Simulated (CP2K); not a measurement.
# CH7FSiSn (SMILES [F][SnH2][CH2][SiH3]), step by step

Aim: a geometry optimisation (PM6), then a geometry optimisation (PM6), then a structure relaxation (PM6), then a geometry optimisation (PM6), then a structure relaxation (PM6), then a structure relaxation (PM6) of CH7FSiSn. 

The calculation is run with CP2K 2026.2.

2 further runs of the same task are left out: 2 set aside as unsound or not needed.

## Step 1: The system as given

CH7FSiSn has 11 atoms, charge 0, and is taken as a singlet. SMILES: `[F][SnH2][CH2][SiH3]`. One bond was lengthened or shortened from a relaxed shape. The run starts from this shape.

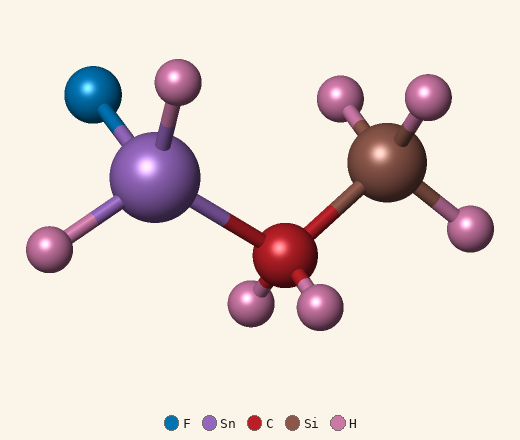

The structure, seen from a chosen angle (fluorine blue, tin purple, carbon red, silicon brown, hydrogen pink).

## Step 2: A geometry optimisation at PM6 (constraint atoms (5, 2), constraint length 1.6982 angstrom, restraint k 0.5) (run 1)

File molecule.xyz:

```xyz
11

F     -1.974804     1.665865     0.257768
Sn    -0.034444     1.645445     0.501248
C      0.438596    -0.462445     0.633438
Si    -0.034054    -1.464485    -0.918702
H      0.459430     2.533130    -0.859630
H      0.116626     2.617145     1.895598
H      1.501926    -0.545185     0.842548
H     -0.098344    -0.830055     1.505938
H     -1.475424    -1.418255    -1.122992
H      0.684796    -0.905215    -2.066162
H      0.415566    -2.836175    -0.668652
```

File calc.inp:

```
&GLOBAL
   PROJECT_NAME calc
   RUN_TYPE GEO_OPT
   PRINT_LEVEL LOW
&END

&FORCE_EVAL
   METHOD QS
   &DFT
      &QS
         METHOD PM6
         EPS_DEFAULT 1.0E-10
         &SE
            &COULOMB
               CUTOFF [angstrom] 50
               RC_RANGE [angstrom] 0
            &END
            &EXCHANGE
               CUTOFF [angstrom] 50
               RC_RANGE [angstrom] 0
            &END
         &END
      &END
      &POISSON
         PERIODIC NONE
         POISSON_SOLVER ANALYTIC
      &END
      &SCF
         SCF_GUESS ATOMIC
         EPS_SCF 1.0E-06
         MAX_SCF 100
         ADDED_MOS 2
         &DIAGONALIZATION
            ALGORITHM STANDARD
         &END
         &MIXING
            METHOD DIRECT_P_MIXING
            ALPHA 0.4
         &END
      &END
      &PRINT
         &MOMENTS
            PERIODIC F
            REFERENCE COM
            MAX_MOMENT 1
         &END
         &MULLIKEN OFF
         &END
         &HIRSHFELD OFF
         &END
      &END
   &END
   &SUBSYS
      &CELL
         ABC 15.5 17.5 16
         PERIODIC NONE
      &END
      &TOPOLOGY
         COORD_FILE_NAME molecule.xyz
         COORD_FILE_FORMAT XYZ
         &CENTER_COORDINATES
         &END
      &END
      &COLVAR
         &DISTANCE
            ATOMS 5 2
         &END
      &END
   &END
&END

&MOTION
   &GEO_OPT
      OPTIMIZER LBFGS
      MAX_ITER 100
      MAX_FORCE 0.001
      RMS_FORCE 6.7E-04
   &END
   &CONSTRAINT
      &COLLECTIVE
         COLVAR 1
         INTERMOLECULAR T
         TARGET [angstrom] 1.6982
         &RESTRAINT
            K 0.5
         &END
      &END
   &END
   &PRINT
      &TRAJECTORY
         &EACH
            GEO_OPT 1
         &END
      &END
      &FORCES ON
         &EACH
            GEO_OPT 1
         &END
      &END
      &RESTART OFF
      &END
      &RESTART_HISTORY OFF
      &END
   &END
&END
```

Command:

```bash
$ OMP_NUM_THREADS=1 cp2k.psmp calc.inp > calc.out
```

The program printed:

```text
CP2K| version string:                                       CP2K version 2026.2
 CP2K| Input file name                                                  calc.inp

[... 171 lines left out ...]
  Total energy [eV]:                                         -830.05519539324712
[... 407 lines left out ...]
  Heat of formation [kcal/mol]:                               -54.30659572806780
[... 376 lines left out ...]
  Heat of formation [kcal/mol]:                               -57.96277003925994
[... 383 lines left out ...]
  Heat of formation [kcal/mol]:                               -66.39846527210909
[... 549 lines left out ...]
 *  \___/     SCF run NOT converged. To continue the calculation regardless,   *
 *    |             please set the keyword IGNORE_CONVERGENCE_FAILURE.         *
[... 5 lines left out ...]
 ===== Routine Calling Stack =====

            8 scf_env_do_scf
            7 qs_energies
            6 qs_forces
            5 cp_eval_at
            4 cp_opt_gopt_step
            3 geoopt_lbfgs
            2 cp_geo_opt
            1 CP2K
```

It took 2 s on 1 thread of Intel Xeon Platinum 8488C (Sapphire Rapids), shared host; peak memory 0.18 GiB.

The iterations ended before the threshold was met.

## Step 3: A geometry optimisation at PM6 (held atoms (5, 2), held value 2.1227 angstrom, restraint k 0.5 a.u.) (run 2)

File molecule.xyz:

```xyz
11

F     -2.098258     1.443970     0.597947
Sn    -0.157898     1.423550     0.841427
C      0.315142    -0.684340     0.973617
Si    -0.157508    -1.686380    -0.578523
H      0.459430     2.533130    -0.859630
H     -0.006828     2.395250     2.235777
H      1.378472    -0.767080     1.182727
H     -0.221798    -1.051950     1.846117
H     -1.598878    -1.640150    -0.782813
H      0.561342    -1.127110    -1.725983
H      0.292112    -3.058070    -0.328473
```

File gas.inp:

```
&GLOBAL
    PROJECT_NAME gas
    RUN_TYPE GEO_OPT
    PRINT_LEVEL LOW
&END GLOBAL

&FORCE_EVAL
    METHOD QS
    &DFT
        CHARGE 0
        MULTIPLICITY 1
        # Quickstep
        &QS
            METHOD PM6
            EPS_DEFAULT 1.0E-10
            &SE
                &COULOMB
                    CUTOFF [angstrom] 50
                    RC_RANGE [angstrom] 0
                &END COULOMB
                &EXCHANGE
                    CUTOFF [angstrom] 50
                    RC_RANGE [angstrom] 0
                &END EXCHANGE
            &END SE
        &END QS
        # cluster boundary conditions
        &POISSON
            PERIODIC NONE
            POISSON_SOLVER ANALYTIC
        &END POISSON
        # SCF settings
        &SCF
            SCF_GUESS ATOMIC
            EPS_SCF 1.0E-06
            MAX_SCF 100
            ADDED_MOS 2
            &DIAGONALIZATION
                ALGORITHM STANDARD
            &END DIAGONALIZATION
            &MIXING
                METHOD DIRECT_P_MIXING
                ALPHA 0.4
            &END MIXING
        &END SCF
        # extra output
        &PRINT
            &MOMENTS
                PERIODIC F
                REFERENCE COM
                MAX_MOMENT 1
            &END MOMENTS
            &MULLIKEN OFF
            &END MULLIKEN
            &HIRSHFELD OFF
            &END HIRSHFELD
        &END PRINT
    &END DFT
    &SUBSYS
        &CELL
            ABC [angstrom] 15.5 17.6 16
            PERIODIC NONE
        &END CELL
        &TOPOLOGY
            COORD_FILE_NAME molecule.xyz
            COORD_FILE_FORMAT XYZ
            &CENTER_COORDINATES
            &END CENTER_COORDINATES
        &END TOPOLOGY
        &COLVAR
            &DISTANCE
                ATOMS 5 2
            &END DISTANCE
        &END COLVAR
    &END SUBSYS
&END FORCE_EVAL

&MOTION
    &GEO_OPT
        OPTIMIZER LBFGS
        MAX_ITER 100
        MAX_FORCE 0.001
        RMS_FORCE 6.7E-04
    &END GEO_OPT
    &CONSTRAINT
        &COLLECTIVE
            COLVAR 1
            INTERMOLECULAR T
            TARGET [angstrom] 2.1227
            &RESTRAINT
                K 0.5
            &END RESTRAINT
        &END COLLECTIVE
    &END CONSTRAINT
    # extra output
    &PRINT
        &TRAJECTORY
            &EACH
                GEO_OPT 1
            &END EACH
        &END TRAJECTORY
        &FORCES ON
            &EACH
                GEO_OPT 1
            &END EACH
        &END FORCES
        &RESTART OFF
        &END RESTART
        &RESTART_HISTORY OFF
        &END RESTART_HISTORY
    &END PRINT
&END MOTION
```

Command:

```bash
$ OMP_NUM_THREADS=1 cp2k.psmp -i gas.inp -o gas.out
```

The program printed:

```text
CP2K| version string:                                       CP2K version 2026.2
 CP2K| Input file name                                                   gas.inp

[... 129 lines left out ...]
 SE_DIPOLE| Derivative [a.u.]       0.00000000       0.00000000       0.00000000
[... 326 lines left out ...]
 SE_DIPOLE| Derivative [a.u.]       0.00000000       0.00000000       0.00000000
[... 302 lines left out ...]
 SE_DIPOLE| Moment [Debye]         -3.69246558      -1.37282886      -0.91721179
[... 299 lines left out ...]
 SE_DIPOLE| Moment [a.u.]          -1.37724871      -0.73823286      -0.08929460
[... 399 lines left out ...]
 *  \___/     SCF run NOT converged. To continue the calculation regardless,   *
 *    |             please set the keyword IGNORE_CONVERGENCE_FAILURE.         *
[... 5 lines left out ...]
 ===== Routine Calling Stack =====

            8 scf_env_do_scf
            7 qs_energies
            6 qs_forces
            5 cp_eval_at
            4 cp_opt_gopt_step
            3 geoopt_lbfgs
            2 cp_geo_opt
            1 CP2K
```

Run time: 1.6 s. Hardware: 1 thread of Intel Xeon Platinum 8488C (Sapphire Rapids), shared host; peak memory 0.18 GiB.

The run stopped without converging.

## Step 4: A geometry optimisation at PM6 (constraint atoms (5, 2), constraint length 2.5472 angstrom, restraint k 0.5) (run 3)

File molecule.xyz:

```xyz
11

F     -2.221711     1.222075     0.938126
Sn    -0.281351     1.201655     1.181606
C      0.191689    -0.906235     1.313796
Si    -0.280961    -1.908275    -0.238344
H      0.459430     2.533130    -0.859630
H     -0.130281     2.173355     2.575956
H      1.255019    -0.988975     1.522906
H     -0.345251    -1.273845     2.186296
H     -1.722331    -1.862045    -0.442634
H      0.437889    -1.349005    -1.385804
H      0.168659    -3.279965     0.011706
```

File molecule.inp:

```
&GLOBAL
   PROJECT_NAME molecule
   RUN_TYPE GEO_OPT
   PRINT_LEVEL LOW
&END GLOBAL
&FORCE_EVAL
   METHOD Quickstep
   &DFT
      CHARGE 0
      MULTIPLICITY 1
      &QS
         METHOD PM6
         EPS_DEFAULT 1.0E-10
         &SE
            &COULOMB
               CUTOFF [angstrom] 50
               RC_RANGE [angstrom] 0
            &END COULOMB
            &EXCHANGE
               CUTOFF [angstrom] 50
               RC_RANGE [angstrom] 0
            &END EXCHANGE
         &END SE
      &END QS
      &POISSON
         PERIODIC NONE
         POISSON_SOLVER ANALYTIC
      &END POISSON
      &SCF
         SCF_GUESS ATOMIC
         EPS_SCF 1.0E-06
         MAX_SCF 100
         ADDED_MOS 2
         &DIAGONALIZATION
            ALGORITHM STANDARD
         &END DIAGONALIZATION
         &MIXING
            METHOD DIRECT_P_MIXING
            ALPHA 0.4
         &END MIXING
      &END SCF
      &PRINT
         &MOMENTS
            PERIODIC F
            REFERENCE COM
            MAX_MOMENT 1
         &END MOMENTS
         &MULLIKEN OFF
         &END MULLIKEN
         &HIRSHFELD OFF
         &END HIRSHFELD
      &END PRINT
   &END DFT
   &SUBSYS
      &CELL
         ABC [angstrom] 15.5 17.8 16
         PERIODIC NONE
      &END CELL
      &TOPOLOGY
         COORD_FILE_NAME molecule.xyz
         COORD_FILE_FORMAT XYZ
         &CENTER_COORDINATES
         &END CENTER_COORDINATES
      &END TOPOLOGY
      &COLVAR
         &DISTANCE
            ATOMS 5 2
         &END DISTANCE
      &END COLVAR
   &END SUBSYS
&END FORCE_EVAL
&MOTION
   &GEO_OPT
      OPTIMIZER LBFGS
      MAX_ITER 100
      MAX_FORCE 0.001
      RMS_FORCE 6.7E-04
   &END GEO_OPT
   &CONSTRAINT
      &COLLECTIVE
         COLVAR 1
         INTERMOLECULAR T
         TARGET [angstrom] 2.5472
         &RESTRAINT
            K 0.5
         &END RESTRAINT
      &END COLLECTIVE
   &END CONSTRAINT
   &PRINT
      &TRAJECTORY
         &EACH
            GEO_OPT 1
         &END EACH
      &END TRAJECTORY
      &FORCES ON
         &EACH
            GEO_OPT 1
         &END EACH
      &END FORCES
      &RESTART OFF
      &END RESTART
      &RESTART_HISTORY OFF
      &END RESTART_HISTORY
   &END PRINT
&END MOTION
```

Command:

```bash
$ OMP_NUM_THREADS=1 cp2k.psmp -i molecule.inp > molecule.out 2>&1
```

The program printed:

```text
CP2K| version string:                                       CP2K version 2026.2
 CP2K| Input file name                                              molecule.inp

[... 208 lines left out ...]
  *** SCF run converged in    14 steps ***
[... 412 lines left out ...]
 OPT| Convergence limit for maximum step size                       0.0030000000
[... 414 lines left out ...]
  Step     Update method      Time    Convergence         Total energy    Change
[... 843 lines left out ...]
  *** SCF run converged in    72 steps ***
[... 637 lines left out ...]
 * WANTED_PROJ_GRADIENT and WANTED_REL_F_ERROR  *
[... 74 lines left out ...]
 SE_DIPOLE| Derivative [a.u.]       0.00000000       0.00000000       0.00000000
[... 29 lines left out ...]
 -------------------------------------------------------------------------------
```

It took 3.3 s on 1 thread of Intel Xeon Platinum 8488C (Sapphire Rapids), shared host; peak memory 0.19 GiB.

The run stopped without converging.

(Continued in part 2 of 2.)
